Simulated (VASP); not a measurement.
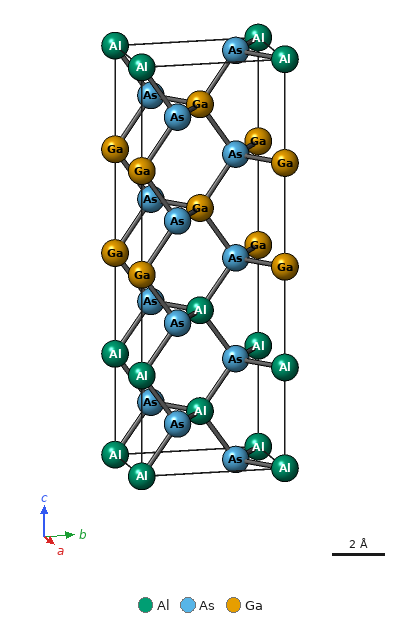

*The input geometry (ball-and-stick view of the cell of the calculation, seen slightly off an axis). An atom can appear more than once, as a periodic image.*

**Run report: AlGaAs₂, potential calculation (part 1 of 2)**

AlGaAs₂ (interface cell, 16 atoms in the cell), computed with Kohn-Sham DFT of a periodic cell, PBE, VASP PAW PBE potentials, recommended, no spin polarisation (VASP 6.6.1).

OSZICAR
```
N       E                     dE             d eps       ncg     rms          rms(c)
DAV:   1     0.905310905944E+03    0.90531E+03   -0.42186E+04  3080   0.187E+03
DAV:   2     0.890900688726E+02   -0.81622E+03   -0.79403E+03  3424   0.513E+02
DAV:   3    -0.602876316110E+02   -0.14938E+03   -0.14292E+03  3538   0.164E+02
DAV:   4    -0.716350328542E+02   -0.11347E+02   -0.11240E+02  3704   0.456E+01
DAV:   5    -0.720563433119E+02   -0.42131E+00   -0.41961E+00  4080   0.869E+00    0.855E+00
DAV:   6    -0.707502937550E+02    0.13060E+01   -0.24500E+00  4188   0.112E+01    0.486E+00
DAV:   7    -0.705760275571E+02    0.17427E+00   -0.17996E+00  3496   0.408E+00    0.149E+00
DAV:   8    -0.705736945305E+02    0.23330E-02   -0.22517E-01  3814   0.390E+00    0.371E-01
DAV:   9    -0.705759897308E+02   -0.22952E-02   -0.26258E-02  3578   0.216E+00    0.133E-01
DAV:  10    -0.705768358170E+02   -0.84609E-03   -0.43382E-03  4102   0.812E-01    0.832E-02
DAV:  11    -0.705773878147E+02   -0.55200E-03   -0.11220E-03  3808   0.218E-01    0.250E-02
DAV:  12    -0.705774633046E+02   -0.75490E-04   -0.17506E-04  3624   0.175E-01    0.122E-02
DAV:  13    -0.705774763453E+02   -0.13041E-04   -0.42817E-05  3384   0.721E-02    0.395E-03
DAV:  14    -0.705774781750E+02   -0.18297E-05   -0.92973E-06  3642   0.342E-02    0.176E-03
DAV:  15    -0.705774787572E+02   -0.58215E-06   -0.21718E-06  2434   0.116E-02
   1 F= -.70577479E+02 E0= -.70577479E+02  d E =-.606574E-13
```

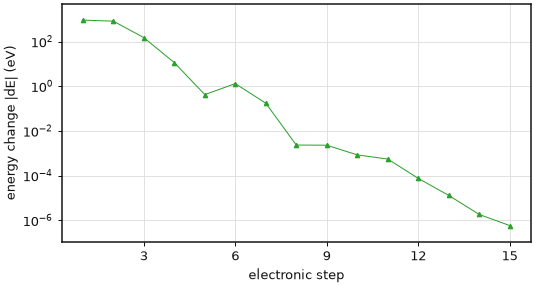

*Convergence of the self-consistent field: energy change |dE| against the electronic step.*

It takes 15 electronic steps. The density is held fixed in the first few steps, and dE rises again when its update begins.

Parts of OUTCAR
```
SYSTEM = AlGaAs2
   PREC = Accurate
   ENCUT = 520
   EDIFF = 1E-6
   ISMEAR = 0
   LREAL = .False.
   LASPH = .True.
   NELM = 60
   ISIF = 2
   GGA = PE

 ion  position               nearest neighbor table
   1  0.000  0.000  0.000-   5 2.45   6 2.47   6 2.47  11 2.50
   2  0.500  0.500  0.123-   8 2.45   6 2.45   5 2.47   5 2.47
   3  0.000  0.000  0.246-   5 2.45   7 2.45   8 2.47   8 2.47
   4  0.500  0.500  0.370-  10 2.45   8 2.45   7 2.47   7 2.47
   5  0.000  0.250  0.123-   3 2.45   1 2.45   2 2.47   2 2.47
   6  0.500  0.750  0.000-   2 2.45   1 2.47   1 2.47  16 2.50
   7  0.000  0.250  0.370-  13 2.45   3 2.45   4 2.47   4 2.47
   8  0.500  0.750  0.246-   2 2.45   4 2.45   3 2.47   3 2.47
   9  0.000  0.250  0.620-  14 2.47  14 2.47  15 2.50  13 2.50
  10  0.500  0.750  0.493-   4 2.45  13 2.47  13 2.47  14 2.50
  11  0.000  0.250  0.873-  16 2.47  16 2.47   1 2.50  15 2.50
  12  0.500  0.750  0.746-  15 2.47  15 2.47  14 2.50  16 2.50
  13  0.000  0.000  0.493-   7 2.45  10 2.47  10 2.47   9 2.50
  14  0.500  0.500  0.620-   9 2.47   9 2.47  12 2.50  10 2.50
  15  0.000  0.000  0.746-  12 2.47  12 2.47   9 2.50  11 2.50
  16  0.500  0.500  0.873-  11 2.47  11 2.47   6 2.50  12 2.50

  LATTYP: Found a simple orthorhombic cell.
 ALAT       =     4.0396952780
 B/A-ratio  =     1.4142135624
 C/A-ratio  =     4.0002237508

  Lattice vectors:

 A1 = (   4.0396952780,   0.0000000000,   0.0000000000)
 A2 = (   0.0000000000,   5.7129918500,   0.0000000000)
 A3 = (   0.0000000000,   0.0000000000,  16.1596849972)

Analysis of symmetry for initial positions (statically):
=====================================================================
 Subroutine PRICEL returns:
 Original cell was already a primitive cell.

 Routine SETGRP: Setting up the symmetry group for a
 simple orthorhombic supercell.

 Subroutine GETGRP returns: Found  2 space group operations
 (whereof  2 operations were pure point group operations)
 out of a pool of  8 trial point group operations.

The static configuration has the point symmetry C_1h.

Analysis of symmetry for dynamics (positions and initial velocities):
=====================================================================
 Subroutine PRICEL returns:
 Original cell was already a primitive cell.

 Routine SETGRP: Setting up the symmetry group for a
 simple orthorhombic supercell.

 Subroutine GETGRP returns: Found  2 space group operations
 (whereof  2 operations were pure point group operations)
 out of a pool of  8 trial point group operations.

The dynamic configuration has the point symmetry C_1h.

 Subroutine INISYM returns: Found  2 space group operations
 (whereof  2 operations are pure point group operations),
 and found     1 'primitive' translations

----------------------------------------------------------------------------------------

                                     Primitive cell

  volume of cell :     372.9453

  direct lattice vectors                    reciprocal lattice vectors
     4.039695278  0.000000000  0.000000000     0.247543424  0.000000000  0.000000000
     0.000000000  5.712991850  0.000000000     0.000000000  0.175039634  0.000000000
     0.000000000  0.000000000 16.159684997     0.000000000  0.000000000  0.061882394

  length of vectors
     4.039695278  5.712991850 16.159684997     0.247543424  0.175039634  0.061882394

  position of ions in fractional coordinates (direct lattice)
     0.000000000  0.000000000  0.000000000
     0.500000000  0.500000000  0.123209911
     0.000000000  0.000000000  0.246419822
     0.500000000  0.500000000  0.369629733
     0.000000000  0.250000000  0.123209911
     0.500000000  0.750000000  0.000000000
     0.000000000  0.250000000  0.369629733
     0.500000000  0.750000000  0.246419822
     0.000000000  0.250000000  0.619629733
     0.500000000  0.750000000  0.492839644
     0.000000000  0.250000000  0.873209911
     0.500000000  0.750000000  0.746419822
     0.000000000  0.000000000  0.492839644
     0.500000000  0.500000000  0.619629733
     0.000000000  0.000000000  0.746419822
     0.500000000  0.500000000  0.873209911

  ion indices of the primitive-cell ions
   primitive index   ion index
                 1           1
                 2           2
                 3           3
                 4           4
                 5           5
                 6           6
                 7           7
                 8           8
                 9           9
                10          10
                11          11
                12          12
                13          13
                14          14
                15          15
                16          16

----------------------------------------------------------------------------------------

 KPOINTS: Automatic mesh

Automatic generation of k-mesh.
 Grid dimensions read from file:
 generate k-points for:    7    5    2

 Generating k-lattice:

  Cartesian coordinates                     Fractional coordinates (reciprocal lattice)
     0.035363346  0.000000000  0.000000000     0.142857143  0.000000000  0.000000000
     0.000000000  0.035007927  0.000000000     0.000000000  0.200000000  0.000000000
     0.000000000  0.000000000  0.030941197     0.000000000  0.000000000  0.500000000

  Length of vectors
     0.035363346  0.035007927  0.030941197

  Shift w.r.t. Gamma in fractional coordinates (k-lattice)
     0.000000000  0.000000000  0.000000000

 Subroutine IBZKPT returns following result:
 ===========================================

 Found     24 irreducible k-points:

 Following reciprocal coordinates:
            Coordinates               Weight
  0.000000  0.000000  0.000000      1.000000
  0.142857  0.000000  0.000000      2.000000
  0.285714  0.000000  0.000000      2.000000
  0.428571  0.000000  0.000000      2.000000
  0.000000  0.200000  0.000000      2.000000
  0.142857  0.200000  0.000000      4.000000
  0.285714  0.200000  0.000000      4.000000
  0.428571  0.200000  0.000000      4.000000
  0.000000  0.400000  0.000000      2.000000
  0.142857  0.400000  0.000000      4.000000
  0.285714  0.400000  0.000000      4.000000
  0.428571  0.400000  0.000000      4.000000
  0.000000  0.000000  0.500000      1.000000
  0.142857  0.000000  0.500000      2.000000
  0.285714  0.000000  0.500000      2.000000
  0.428571  0.000000  0.500000      2.000000
  0.000000  0.200000  0.500000      2.000000
  0.142857  0.200000  0.500000      4.000000
  0.285714  0.200000  0.500000      4.000000
  0.428571  0.200000  0.500000      4.000000
  0.000000  0.400000  0.500000      2.000000
  0.142857  0.400000  0.500000      4.000000
  0.285714  0.400000  0.500000      4.000000
  0.428571  0.400000  0.500000      4.000000
   k-points           NKPTS =     24   k-points in BZ     NKDIM =     24   number of bands    NBANDS=     62
   number of dos      NEDOS =    301   number of ions     NIONS =     16
   total plane-waves  NPLWV = 151200
   dimension x,y,z NGX =    30 NGY =   42 NGZ =  120
   dimension x,y,z NGXF=    60 NGYF=   84 NGZF=  240
   ions per type =               4   8   4
   NGX,Y,Z   is equivalent  to a cutoff of  12.35, 12.22, 12.35 a.u.
   NGXF,Y,Z  is equivalent  to a cutoff of  24.69, 24.44, 24.69 a.u.
 SYSTEM =  AlGaAs2
   PREC   = accura    normal or accurate (medium, high low for compatibility)
   ISTART =      0    job   : 0-new  1-cont  2-samecut
   ICHARG =      2    charge: 1-file 2-atom 10-const
   ISPIN  =      1    spin polarized calculation?
   LNONCOLLINEAR =      F non collinear calculations
   LSORBIT =      F    spin-orbit coupling
   LASPH  =      T    aspherical Exc in radial PAW
   ENCUT  =  520.0 eV  38.22 Ry    6.18 a.u.   7.51 10.62 30.05*2*pi/ulx,y,z
   NELM   =     60;   NELMIN=  2; NELMDL= -5     # of ELM steps
   EDIFF  = 0.1E-05   stopping-criterion for ELM
   LREAL  =      F    real-space projection
   EDIFFG = 0.1E-04   stopping-criterion for IOM
   NSW    =      0    number of steps for IOM
   IBRION =     -1    ionic relax: 0-MD 1-quasi-New 2-CG
   NFREE  =      0    steps in history (QN), initial steepest desc. (CG)
   ISIF   =      2    stress and relaxation
   ISYM   =      2    0-nonsym 1-usesym 2-fastsym
   POTIM  = 0.5000    time-step for ionic-motion
   TEBEG  =    0.0;   TEEND  =   0.0 temperature during run
   PSTRESS=    0.0 pullay stress
   NELECT =     104.0000    total number of electrons
   NUPDOWN=      -1.0000    fix difference up-down
   EMIN   =  10.00;   EMAX   =-10.00  energy-range for DOS
   EFERMI =   0.00;   METHOD = LEGACY
   ISMEAR =     0;   SIGMA  =   0.05  broadening in eV -4-tet -1-fermi 0-gaus
   EFERMI_NEDOS =   21; number of points for ismear=-14 and -15
   IALGO  =     38    algorithm
   IMIX   =      4    mixing-type and parameters
     AMIX     =   0.40;   BMIX     =  1.00
     AMIX_MAG =   1.60;   BMIX_MAG =  1.00
  volume/ion in A,a.u.               =      23.31       157.30
  Fermi-wavevector in a.u.,A,eV,Ry     =   1.069558  2.021171 15.564436  1.143954
  Thomas-Fermi vector in A             =   2.205241
   LORBIT       =      0    0 simple, 1 ext, 2 COOP (PROOUT), +10 PAW based schemes
   GGA     = PE    functional components
   LHFCALC =     F    Hartree Fock is set to
   AEXX    =    0.0000 exact exchange contribution
   IVDW    =     0    specifies the selected vdW correction
   LEPSILON=     F    determine dielectric tensor
   LRPA    =     F    only Hartree local field effects (RPA)
 non-spin polarized calculation
 Gauss-broadening in eV      SIGMA  =   0.05
  energy-cutoff  :      520.00
  volume of cell :      372.95
 maximum number of plane-waves:     10082
 NGX is ok and might be reduce to    30
   NGX = 15   NGY = 21   NGZ = 61

 number of electron     104.0000059 magnetization

 Free energy of the ion-electron system (eV)
  ---------------------------------------------------
  ext. energy  EPLUGINS =         0.00000000
  ---------------------------------------------------
  free energy    TOTEN  =       -70.57747876 eV

  energy without entropy =      -70.57747876  energy(sigma->0) =      -70.57747876

 E-fermi :   3.9895     XC(G=0):  -9.1907     alpha+bet : -9.7167

 val. band max:        3.7500169413   @ k =   0.0000   0.0000   0.5000
 cond. band min:       4.6404301805   @ k =   0.0000   0.0000   0.0000
 fundamental gap:      0.8904132392
 Fermi energy:         3.9895253881

 k-point     1 :       0.0000    0.0000    0.0000
  band No.  band energies     occupation
      1     -10.9589      2.00000
      2     -10.9392      2.00000
      3     -10.9276      2.00000
      4     -10.9011      2.00000
      5     -10.8881      2.00000
      6     -10.8800      2.00000
      7     -10.8654      2.00000
      8     -10.8579      2.00000
      9     -10.8483      2.00000
     10     -10.8453      2.00000
     11     -10.8434      2.00000
     12     -10.8342      2.00000
     13     -10.8283      2.00000
     14     -10.8242      2.00000
     15     -10.8195      2.00000
     16     -10.8094      2.00000
     17     -10.7994      2.00000
     18     -10.7895      2.00000
     19     -10.7880      2.00000
     20     -10.7800      2.00000
     21      -8.4742      2.00000
     22      -8.0477      2.00000
     23      -8.0311      2.00000
     24      -7.0470      2.00000
     25      -7.0393      2.00000
     26      -6.4603      2.00000
     27      -6.3705      2.00000
     28      -6.2556      2.00000
     29      -2.6230      2.00000
     30      -2.2638      2.00000
     31      -1.9024      2.00000
     32      -1.3680      2.00000
     33      -1.2426      2.00000
     34       0.1330      2.00000
     35       0.1420      2.00000
     36       0.5991      2.00000
     37       0.6322      2.00000
     38       0.8663      2.00000
     39       0.9365      2.00000
     40       1.2931      2.00000
     41       1.3103      2.00000
     42       1.6846      2.00000
     43       1.7010      2.00000
     44       2.4540      2.00000
     45       2.4844      2.00000
     46       2.6140      2.00000
     47       2.6251      2.00000
     48       3.3195      2.00000
     49       3.4403      2.00000
     50       3.6522      2.00000
     51       3.6558      2.00000
     52       3.7451      2.00000
     53       4.6404      0.00000
     54       5.0766      0.00000
     55       5.5762      0.00000
     56       5.7726      0.00000
     57       5.8349      0.00000
     58       6.2423      0.00000
     59       6.4086      0.00000
     60       6.6820      0.00000
     61       6.8127      0.00000
     62       7.6158      0.00000

 k-point     2 :       0.1429    0.0000    0.0000
  band No.  band energies     occupation
      1     -10.9568      2.00000
      2     -10.9397      2.00000
      3     -10.9294      2.00000
      4     -10.9065      2.00000
      5     -10.8946      2.00000
      6     -10.8780      2.00000
      7     -10.8654      2.00000
      8     -10.8545      2.00000
      9     -10.8464      2.00000
     10     -10.8443      2.00000
     11     -10.8408      2.00000
     12     -10.8362      2.00000
     13     -10.8271      2.00000
     14     -10.8247      2.00000
     15     -10.8180      2.00000
     16     -10.8116      2.00000
     17     -10.7989      2.00000
     18     -10.7914      2.00000
     19     -10.7865      2.00000
     20     -10.7813      2.00000
     21      -8.3311      2.00000
     22      -7.9122      2.00000
     23      -7.8997      2.00000
     24      -6.9402      2.00000
     25      -6.9340      2.00000
     26      -6.4424      2.00000
     27      -6.3292      2.00000
     28      -6.2238      2.00000
     29      -2.5925      2.00000
     30      -2.2726      2.00000
     31      -1.8477      2.00000
     32      -1.4502      2.00000
     33      -1.2999      2.00000
     34       0.2530      2.00000
     35       0.2595      2.00000
     36       0.5820      2.00000
     37       0.5882      2.00000
     38       0.6727      2.00000
     39       0.7771      2.00000
     40       0.8314      2.00000
     41       1.0876      2.00000
     42       1.1020      2.00000
     43       1.4386      2.00000
     44       2.0042      2.00000
     45       2.0106      2.00000
     46       2.1688      2.00000
     47       2.3944      2.00000
     48       2.4216      2.00000
     49       2.7077      2.00000
     50       2.7198      2.00000
     51       3.2436      2.00000
     52       3.5933      2.00000
     53       5.4223      0.00000
     54       5.6595      0.00000
     55       6.4634      0.00000
     56       6.5961      0.00000
     57       6.6227      0.00000
     58       6.9059      0.00000
     59       6.9772      0.00000
     60       7.0498      0.00000
     61       7.1614      0.00000
     62       7.4053      0.00000
```

Cost: the VASP run behind this (16 atoms in its input) took 2.2 min on 8 MPI ranks of Intel Xeon Platinum 8488C (Sapphire Rapids). Command: `mpirun -np 8 vasp_std > vasp.out`. The host was shared, so the time is rough.
